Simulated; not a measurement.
# Offsets and T(E) for NaMgF3/KMgF3, part 3 of 6

Is the second crystal in NaMgF3/KMgF3 a barrier for electrons, for holes, or both? The lead is NaMgF3 perovskite(001) and the layer set into it KMgF3 perovskite(001), on a common net of side 3.93 Å (+0.0 % and -3.0 % against typed lattice constants near PBE's). Layer spacings come from each crystal relaxed along the normal on that net, and the joins take the mean spacing. The first steps treat the bulk crystals alone. r2SCAN has lattice constants of its own, so the true strain differs.

r2SCAN DFT, plane waves, PAW files (the session's first sound run).

So far. Step 3 (Band edges, strain 0, crystal NaMgF3 perovskite(001)): The searched edges give 6.98 eV, as on the mesh. Step 5 (The bulk crystal and its band edges, strain -0.0296 …): The searched edges give 8.43 eV, as on the mesh.

The structure was built from a prototype and need not be the compound's stable phase.

### Step 6. T(E) of the stack, stack NaMgF3 10 / KMgF3 2, barrier thickness 3.97 Å

This step: r2SCAN DFT, plane waves, PAW files; ballistic transmission by layer matching, the first crystal as both leads.

System of this step: NaMgF3 (10) / KMgF3 (2). The cell holds 30 atoms: 18 F, 6 Mg, 5 Na and 1 K. Its edges and angles: a = 3.930 Å, b = 3.930 Å, c = 23.355 Å, α = 90.0°, β = 90.0°, γ = 90.0°. Regions: 0: NaMgF3, 25 atoms (15 F, 5 Mg and 5 Na); 1: KMgF3, 5 atoms (3 F, 1 Mg and 1 K). The structure's axis is c.

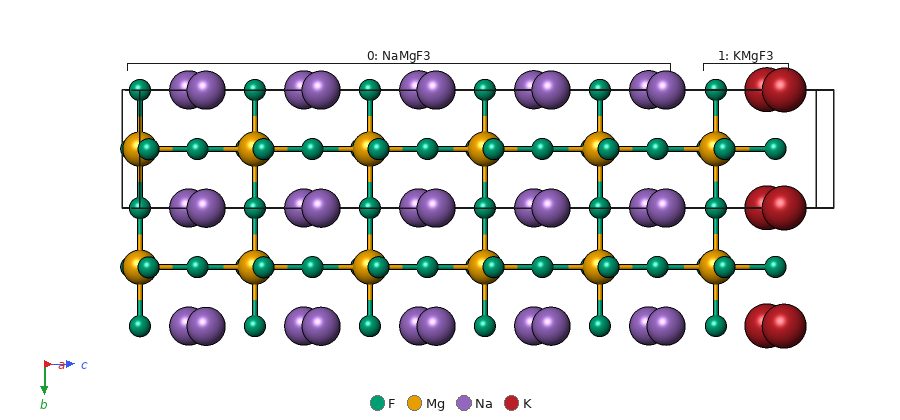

The cell of this step (fluorine teal, magnesium orange, sodium purple, potassium red). 1×2×1 cells are drawn. Some periodic images of atoms are drawn too.

The layer is set into the first crystal, whose middle serves as both leads. T(E) is solved over a window about the lead's gap, at the wavevectors (0, 0) and (0.5, 0.5).

The input, input.yaml:

```yaml
crystal:
  lattice:
    - [3.93, 0.0, 0.0]
    - [0.0, 3.93, 0.0]
    - [0.0, 0.0, 23.355036487]
  atoms:
    - { symbol: F, position: [0.5, 0.0, 0.0] }
    - { symbol: F, position: [0.0, 0.5, 0.0] }
    - { symbol: Mg, position: [0.5, 0.5, 0.0] }
    - { symbol: F, position: [0.5, 0.5, 0.0828297225] }
    - { symbol: Na, position: [0.0, 0.0, 0.0828297225] }
    - { symbol: F, position: [0.5, 0.0, 0.165659445] }
    - { symbol: F, position: [0.0, 0.5, 0.165659445] }
    - { symbol: Mg, position: [0.5, 0.5, 0.165659445] }
    - { symbol: F, position: [0.5, 0.5, 0.2484891675] }
    - { symbol: Na, position: [0.0, 0.0, 0.2484891675] }
    - { symbol: F, position: [0.5, 0.0, 0.33131889] }
    - { symbol: F, position: [0.0, 0.5, 0.33131889] }
    - { symbol: Mg, position: [0.5, 0.5, 0.33131889] }
    - { symbol: F, position: [0.5, 0.5, 0.4141486125] }
    - { symbol: Na, position: [0.0, 0.0, 0.4141486125] }
    - { symbol: F, position: [0.5, 0.0, 0.496978335] }
    - { symbol: F, position: [0.0, 0.5, 0.496978335] }
    - { symbol: Mg, position: [0.5, 0.5, 0.496978335] }
    - { symbol: F, position: [0.5, 0.5, 0.5798080575] }
    - { symbol: Na, position: [0.0, 0.0, 0.5798080575] }
    - { symbol: F, position: [0.5, 0.0, 0.66263778] }
    - { symbol: F, position: [0.0, 0.5, 0.66263778] }
    - { symbol: Mg, position: [0.5, 0.5, 0.66263778] }
    - { symbol: F, position: [0.5, 0.5, 0.7454675025] }
    - { symbol: Na, position: [0.0, 0.0, 0.7454675025] }
    - { symbol: F, position: [0.5, 0.0, 0.8298080575] }
    - { symbol: F, position: [0.0, 0.5, 0.8298080575] }
    - { symbol: Mg, position: [0.5, 0.5, 0.8298080575] }
    - { symbol: F, position: [0.5, 0.5, 0.915659445] }
    - { symbol: K, position: [0.0, 0.0, 0.915659445] }
kpoints:
  mp_grid: { grid: [6, 6, 1] }
scf:
  occupations: { method: fixed }
  max_iter: 120
hamiltonian:
  xc: r2scan
output:
  eigenvalues: true
  transmission:
    leads: [[10, 15]]
    kpoints: [[0.0, 0.0], [0.5, 0.5]]
    e_range: [-1.5, 9.0]
    de: 0.13
  write_potential: true
  write_density: true
  volumetric_format: npy
```

On the command line:

```
$ dft run input.yaml --threads 4 --pin off --max-ram 20480MiB --backend cpu --events-out ev --progress --plain --runs-dir out
```

Numbers of over 12 decimals in the logs are rounded to 6 here.

The log of the run:

```text
[...]
Crystal: 30 atoms, lattice volume = 360.716 Å³
Basis set: ecut = 500 eV, 9117 PW (Γ), exchange–correlation on 120×120×720 points (64 copies of the dense FFT grid, shifted against one another)
Bands: 150, of which v1, the nominal top of the filled ones, is band 120 counted from 1 (119 counted from 0)
Symmetry: 8 space group operations
[...]
k-points: 10 of 36
[...]
SCF iter   1: F=—  HF=-35171.191147 eV  |F-HF|=—  |Δ(HF+E_count)|=         —  Δρ=8.87e-3  dr2=1.91e-1  dr2_τ=6.00e-1  ethr=1.77e-3  ⟨swp⟩=4.7  Hψ=5079  notcnv=0  defer=267
[...]
SCF iter   7: F=-35171.781021 eV  HF=-35171.781022 eV  |F-HF|=2.98e-8  |Δ(HF+E_count)|=   8.76e-8  Δρ=6.66e-6  dr2=9.72e-8  dr2_τ=1.30e-8  ethr=4.17e-11  ⟨swp⟩=15.4  Hψ=8515  notcnv=0
SCF 1 converged in 7 iterations: F = -35171.781021 eV  dr2 = 9.72e-8
[...]
transmission: 14 of 74 steps passed
transmission: 22 of 74 steps passed
[...]
transmission: 74 of 74 steps passed
SCF converged after 7 iterations
Free energy (F): -35171.781021 eV
[...]
Internal energy: -35171.781021 eV  (E = F + TS)
E sigma→0 (E₀):  -35171.781021 eV
Fermi energy:    1.389855 eV
[...]
--- Band table (eV; the first three rows and the last of 10) ---
  k-point 0: bands = [... 116 lower, 0.9264, 0.9590, 0.9830, 0.9830, 8.4638, 8.8583, 9.1879, 10.1104, ... 26 higher]
  k-point 1: bands = [... 116 lower, 0.9190, 0.9309, 0.9492, 0.9530, 8.9189, 9.2716, 9.5984, 10.4314, ... 26 higher]
  k-point 2: bands = [... 116 lower, 0.9326, 1.1605, 1.1729, 1.2450, 10.0807, 10.3539, 10.6573, 11.3063, ... 26 higher]
  k-point 9: bands = [... 116 lower, 1.3754, 1.3785, 1.3899, 1.3899, 12.9215, 12.9601, 12.9851, 13.0304, ... 26 higher]
--- Transmission ---
  basis      : 161 plane waves across, 37 finite elements along
  points     : 2, as listed
  energies   : 81 from -1.500000 to 8.900000 eV about the Fermi level, 0.130000 eV apart; the leads are filled to 3.536962 eV, and channels, transmission and decay are at 3.570000 eV
  crystal 0  : F3Na1Mg1, at the sites [10, 15], period 3.8690 Å, over 19.34 Å; its Hamiltonian steps by up to 4.2 meV
    offset         : up to 0.0000 Å between an atom of the period and one for which it stands
    channels       : 0.000000e0 a spin
    conductance    : none, the energies end too early or step too widely for 300 K: set another output.transmission.e_range or a lower de, or, where they end at an eighth of basis.ecutwfc, a higher one
    slowest decay  : 0.5547 /Å at (0.0000, 0.0000)
  junction   : crystal 0 to crystal 0, 9.40 to 28.89 Å
    transmission   : 0.000000e0 a spin
[...]
```

Elapsed: 53 s, on 4 threads of Arm Neoverse V1, shared host; peak memory 2.2 GiB.

Numbers from this step:

```yaml
free_energy: -35171.7810 eV
fermi_energy: 1.390 eV
gap_on_the_k_mesh: 7.074 eV
potential_step_in_the_lower_lead: 4.2 meV
slowest_decay_in_the_lead_at_its_filling_level: 0.5547 Å⁻¹
```

One spin. The transmission, mean over the listed wavevectors by energy, zero at the highest filled level on the SCF mesh:

| energy (eV) | transmission, mean over the listed wavevectors |
| --- | --- |
| -0.98 | 1.64 |
| -0.72 | 2.76 |
| 0.06 | 0 |
| 0.97 | 0 |
| 2.01 | 0 |
| 3.05 | 0 |
| 3.96 | 0 |
| 5.00 | 0 |
| 6.04 | 0 |
| 6.95 | 0 |
| 7.99 | 0.171 |

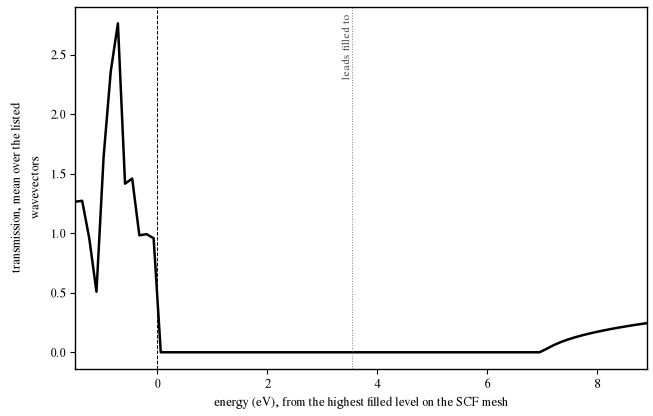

Transmission, mean over the listed wavevectors, plotted against energy.

Lower lead, k parallel (0, 0); values up to 1.5 1/Å, a degenerate pair printed once or twice; energies at which all values exceed this have no row. Im kz of the slowest decaying states against energy, zero at the highest filled level on the SCF mesh:

| energy (eV) | decay 1 (Å⁻¹) | decay 2 (Å⁻¹) | decay 3 (Å⁻¹) | decay 4 (Å⁻¹) |
| --- | --- | --- | --- | --- |
| -0.98 | 0.344 | 0.962 | - | - |
| 0.06 | 0.326 | 0.545 | 0.670 | 1.00 |
| 0.97 | 0.479 | 0.777 | 0.826 | 1.02 |
| 2.01 | 0.549 | 0.903 | 0.917 | 1.03 |
| 3.05 | 0.563 | 0.938 | 1.00 | 1.03 |
| 3.96 | 0.542 | 0.949 | 1.02 | 1.05 |
| 5.00 | 0.478 | 0.947 | 1.00 | 1.09 |
| 6.04 | 0.353 | 0.932 | 0.984 | 1.12 |
| 6.95 | 0.0681 | 0.910 | 0.961 | 1.14 |
| 7.99 | 0.875 | 0.928 | 1.15 | 1.23 |

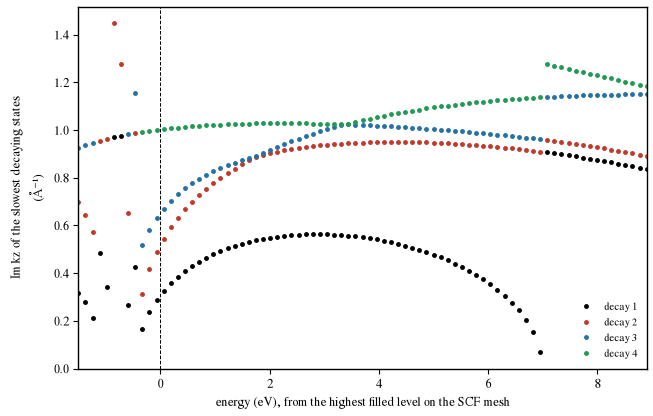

Im kz of the slowest decaying states, plotted against energy.

Lower lead, k parallel (0.5, 0.5); values up to 1.5 1/Å, a degenerate pair printed once or twice; energies at which all values exceed this have no row. The Im kz of the slowest decaying states by energy, zero at the highest filled level on the SCF mesh:

| energy (eV) | decay 1 (Å⁻¹) | decay 2 (Å⁻¹) | decay 3 (Å⁻¹) | decay 4 (Å⁻¹) |
| --- | --- | --- | --- | --- |
| -0.98 | 0.312 | 0.904 | 1.07 | - |
| 0.06 | 0.160 | 0.705 | 0.839 | 1.01 |
| 0.97 | 0.651 | 0.871 | 1.05 | 1.44 |
| 2.01 | 0.918 | 0.986 | 1.06 | 1.39 |
| 3.05 | 1.05 | 1.06 | 1.14 | 1.35 |
| 3.96 | 1.05 | 1.08 | 1.33 | 1.38 |
| 5.00 | 1.02 | 1.09 | 1.30 | 1.47 |
| 6.04 | 0.984 | 1.09 | 1.25 | 1.28 |
| 6.95 | 0.941 | 1.07 | 1.13 | 1.25 |
| 7.99 | 0.881 | 1.01 | 1.04 | 1.23 |

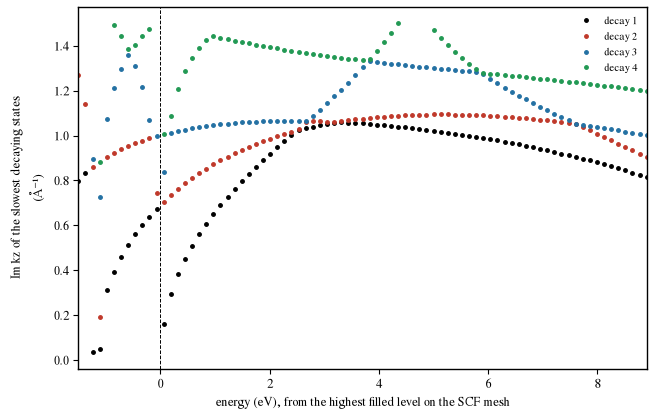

Im kz of the slowest decaying states against energy.

At the listed wavevectors the lead's channels close after -0.07 eV and open again at +7.08 eV (grid energies). At +7.28 eV, 0.2 eV over the upper of these grid energies, the mean transmission is 0.074, and at -0.27 eV it is 0.99. In the worse lead the potential repeats within 4.2 meV, which the program lets pass.

### Step 7. T(E) of the stack, stack NaMgF3 10 / KMgF3 4, barrier thickness 7.99 Å

System of this step: NaMgF3 (10) / KMgF3 (4). The cell holds 35 atoms: 21 F, 7 Mg, 5 Na and 2 K. Cell: a = 3.930 Å, b = 3.930 Å, c = 27.365 Å, α = 90.0°, β = 90.0°, γ = 90.0°. Regions: 0: NaMgF3, 25 atoms (15 F, 5 Mg and 5 Na); 1: KMgF3, 10 atoms (6 F, 2 Mg and 2 K). The structure's axis is c.

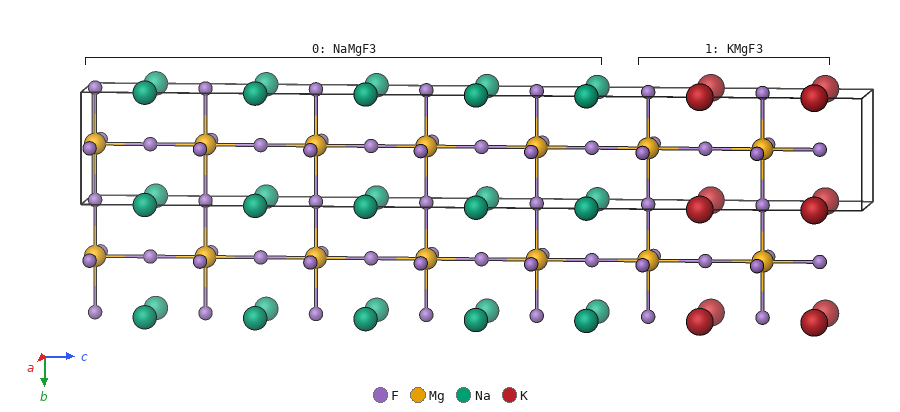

The cell of this step (fluorine purple, magnesium orange, sodium teal, potassium red). 1×2×1 cells are drawn. Some periodic images of atoms are drawn too.

A thicker layer on the same net, with the same lead.

The input, input.yaml:

```yaml
crystal:
  lattice:
    - [3.93, 0.0, 0.0]
    - [0.0, 3.93, 0.0]
    - [0.0, 0.0, 27.365161061]
  atoms:
    - { symbol: F, position: [0.5, 0.0, 0.0] }
    - { symbol: F, position: [0.0, 0.5, 0.0] }
    - { symbol: Mg, position: [0.5, 0.5, 0.0] }
    - { symbol: F, position: [0.5, 0.5, 0.0706917524] }
    - { symbol: Na, position: [0.0, 0.0, 0.0706917524] }
    - { symbol: F, position: [0.5, 0.0, 0.1413835049] }
    - { symbol: F, position: [0.0, 0.5, 0.1413835049] }
    - { symbol: Mg, position: [0.5, 0.5, 0.1413835049] }
    - { symbol: F, position: [0.5, 0.5, 0.2120752573] }
    - { symbol: Na, position: [0.0, 0.0, 0.2120752573] }
    - { symbol: F, position: [0.5, 0.0, 0.2827670098] }
    - { symbol: F, position: [0.0, 0.5, 0.2827670098] }
    - { symbol: Mg, position: [0.5, 0.5, 0.2827670098] }
    - { symbol: F, position: [0.5, 0.5, 0.3534587622] }
    - { symbol: Na, position: [0.0, 0.0, 0.3534587622] }
    - { symbol: F, position: [0.5, 0.0, 0.4241505147] }
    - { symbol: F, position: [0.0, 0.5, 0.4241505147] }
    - { symbol: Mg, position: [0.5, 0.5, 0.4241505147] }
    - { symbol: F, position: [0.5, 0.5, 0.4948422671] }
    - { symbol: Na, position: [0.0, 0.0, 0.4948422671] }
    - { symbol: F, position: [0.5, 0.0, 0.5655340195] }
    - { symbol: F, position: [0.0, 0.5, 0.5655340195] }
    - { symbol: Mg, position: [0.5, 0.5, 0.5655340195] }
    - { symbol: F, position: [0.5, 0.5, 0.636225772] }
    - { symbol: Na, position: [0.0, 0.0, 0.636225772] }
    - { symbol: F, position: [0.5, 0.0, 0.7082069577] }
    - { symbol: F, position: [0.0, 0.5, 0.7082069577] }
    - { symbol: Mg, position: [0.5, 0.5, 0.7082069577] }
    - { symbol: F, position: [0.5, 0.5, 0.7814775765] }
    - { symbol: K, position: [0.0, 0.0, 0.7814775765] }
    - { symbol: F, position: [0.5, 0.0, 0.8547481954] }
    - { symbol: F, position: [0.0, 0.5, 0.8547481954] }
    - { symbol: Mg, position: [0.5, 0.5, 0.8547481954] }
    - { symbol: F, position: [0.5, 0.5, 0.9280188143] }
    - { symbol: K, position: [0.0, 0.0, 0.9280188143] }
kpoints:
  mp_grid: { grid: [6, 6, 1] }
scf:
  occupations: { method: fixed }
  max_iter: 120
hamiltonian:
  xc: r2scan
output:
  eigenvalues: true
  transmission:
    leads: [[10, 15]]
    kpoints: [[0.0, 0.0], [0.5, 0.5]]
    e_range: [-1.5, 9.0]
    de: 0.13
  write_potential: true
  write_density: true
  volumetric_format: npy
  elf: true
```

The log of the run:

```text
[...]
Crystal: 35 atoms, lattice volume = 422.652 Å³
Basis set: ecut = 500 eV, 10667 PW (Γ), exchange–correlation on 120×120×800 points (64 copies of the dense FFT grid, shifted against one another)
Bands: 175, of which v1, the nominal top of the filled ones, is band 140 counted from 1 (139 counted from 0)
Symmetry: 8 space group operations
[...]
k-points: 10 of 36
[...]
SCF iter   1: F=—  HF=-41078.421379 eV  |F-HF|=—  |Δ(HF+E_count)|=         —  Δρ=8.74e-3  dr2=2.20e-1  dr2_τ=7.02e-1  ethr=1.77e-3  ⟨swp⟩=4.7  Hψ=5904  notcnv=0  defer=320
[...]
SCF iter   8: F=-41079.108691 eV  HF=-41079.108691 eV  |F-HF|=3.65e-9  |Δ(HF+E_count)|=  7.28e-10  Δρ=1.27e-6  dr2=6.85e-9  dr2_τ=8.17e-10  ethr=3.57e-11  ⟨swp⟩=3.7  Hψ=3922  notcnv=0
SCF 1 converged in 8 iterations: F = -41079.108691 eV  dr2 = 6.85e-9
[...]
transmission: 14 of 90 steps passed
transmission: 22 of 90 steps passed
[...]
transmission: 90 of 90 steps passed
SCF converged after 8 iterations
Free energy (F): -41079.108691 eV
[...]
Internal energy: -41079.108691 eV  (E = F + TS)
E sigma→0 (E₀):  -41079.108691 eV
Fermi energy:    1.536730 eV
[...]
--- Band table (eV; the first three rows and the last of 10) ---
  k-point 0: bands = [... 136 lower, 1.0904, 1.1348, 1.1674, 1.1674, 8.6365, 8.9692, 9.4011, 10.1202, ... 31 higher]
  k-point 1: bands = [... 136 lower, 1.0921, 1.1106, 1.1244, 1.1408, 9.0889, 9.3910, 9.8079, 10.4666, ... 31 higher]
  k-point 2: bands = [... 136 lower, 1.2679, 1.2734, 1.3778, 1.3941, 10.2460, 10.4882, 10.8531, 11.3896, ... 31 higher]
  k-point 9: bands = [... 136 lower, 1.5293, 1.5308, 1.5343, 1.5367, 13.0835, 13.1124, 13.1474, 13.1580, ... 31 higher]
--- Transmission ---
  basis      : 161 plane waves across, 45 finite elements along
  points     : 2, as listed
[...]
channels       : 0.000000e0 a spin
[...]
slowest decay  : 0.5550 /Å at (0.0000, 0.0000)
  junction   : crystal 0 to crystal 0, 9.40 to 32.90 Å
    transmission   : 0.000000e0 a spin
[...]
```

The job ended after 71 s (4 threads; peak memory 2.7 GiB; 4.5 min of CPU time).

Numbers from this step:

| Item | Value |
| --- | --- |
| free energy | -41079.1087 eV |
| Fermi energy | 1.537 eV |
| gap on the k-mesh | 7.100 eV |
| potential step in the lower lead | 4 meV |

One spin. The transmission, mean over the listed wavevectors by energy, zero at the highest filled level on the SCF mesh:

| energy (eV) | transmission, mean over the listed wavevectors |
| --- | --- |
| -0.98 | 0.980 |
| -0.72 | 2.55 |
| -0.46 | 2.25 |
| 0.06 | 0 |
| 0.97 | 0 |
| 2.01 | 0 |
| 3.05 | 0 |
| 3.96 | 0 |
| 5.00 | 0 |
| 6.04 | 0 |
| 6.95 | 0 |
| 7.99 | 0.0279 |

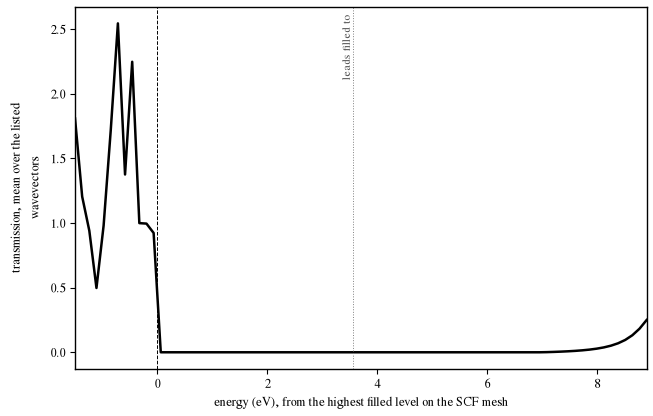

Transmission, mean over the listed wavevectors, plotted against energy.

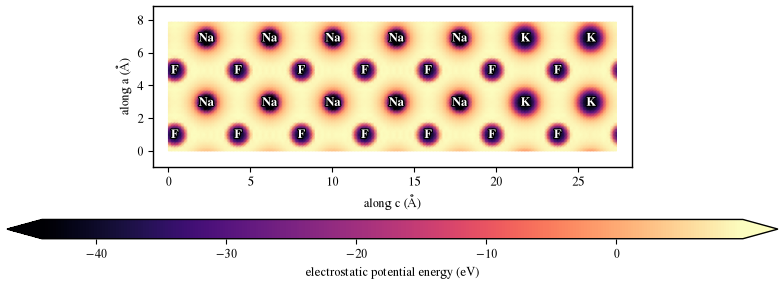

Electrostatic potential energy in the ca plane at fractional y = 0.000, with atoms of F and Na and K within 0.2 Å of it. With pseudopotentials it is smooth inside the atoms' cores, unlike the true potential. The map starts off the cell's origin, so that atoms lie inside it.

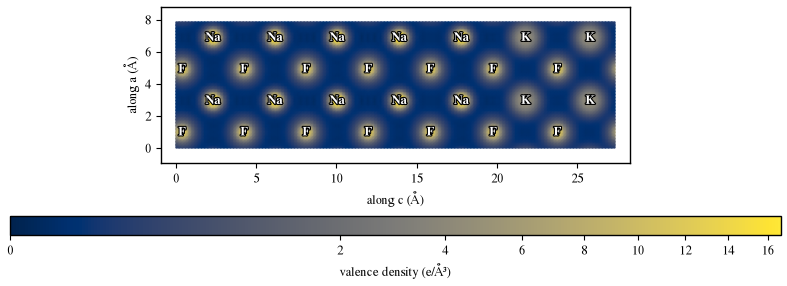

Valence density in the ca plane at fractional y = 0.000, with atoms of F and Na and K within 0.2 Å of it. It is the smooth field of the valence electrons, not physical close to the nuclei. The map starts off the cell's origin, so that atoms lie inside it. The colour scale is stretched toward low values.

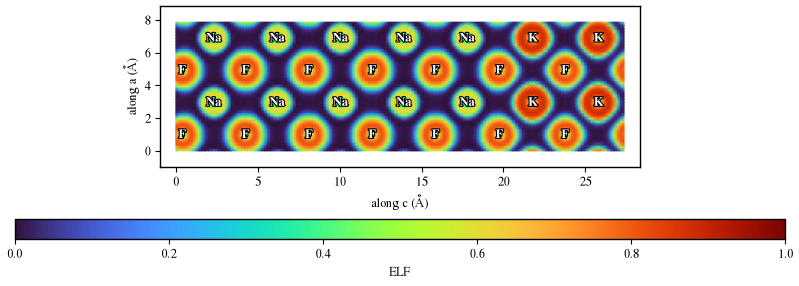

ELF in the ca plane at fractional y = 0.000, with atoms of F and Na and K within 0.2 Å of it. It is the smooth field of the valence electrons, not physical close to the nuclei. The map starts off the cell's origin, so that atoms lie inside it.

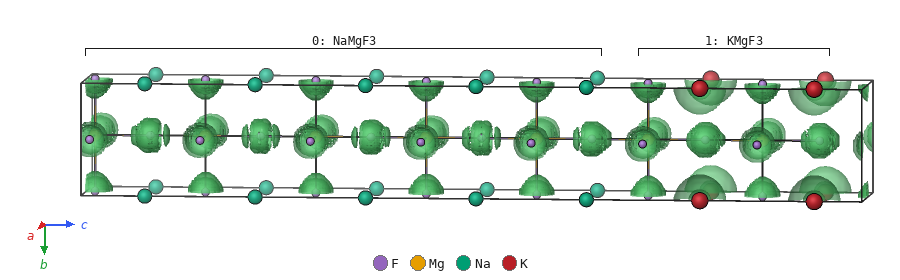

Surface of ELF = 0.81.

At the listed wavevectors the lead's channels close after -0.07 eV and open again at +7.08 eV (grid energies). At +7.28 eV, 0.2 eV over the upper of these grid energies, the mean transmission is 0.0040, and at -0.27 eV it is 1.00. In the worse lead the potential repeats within 4 meV, which the program lets pass.

(Continued in part 4 of 6.)

[Logs are printed without paths, hosts, clocks, repeated set-up lines and the standing remarks that a program may print on its own settings, such as how far it seeks lower states.]

[Hosts, paths, dates, database ids (printed as entryN), source tags and the programs' standing remarks are cut or masked in the printed files.]
